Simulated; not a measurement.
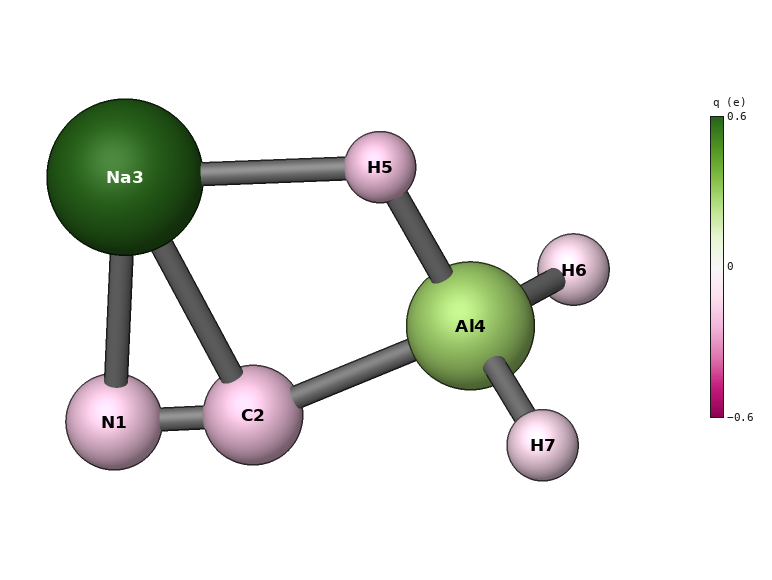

Atoms are coloured by their Mulliken charges. The computed structure is the end point of a PBE0-D4/def2-TZVP optimisation. No frequency run is at hand to confirm it as a minimum. Method: RKS PBE0-D4/def2-TZVP.

Which atom carries the highest charge (most positive or least negative)?

Answer. Na3 (0.60 e).

And the lowest?

Answer. H5 (−0.21 e).

Give the Mulliken charges atom by atom.

| atom | value (e) |
| --- | --- |
| N1 | −0.19 |
| C2 | −0.20 |
| Na3 | 0.60 |
| Al4 | 0.28 |
| H5 | −0.21 |
| H6 | −0.14 |
| H7 | −0.14 |

Mulliken values depend strongly on the basis set and can even reverse the polarity of a bond.

Cost: the PBE0-D4/def2-TZVP run behind this (7 atoms in its input) needed 21 s of wall time on 2 threads of Arm Neoverse V2. The host was shared, so the time is rough. The program was a development build.
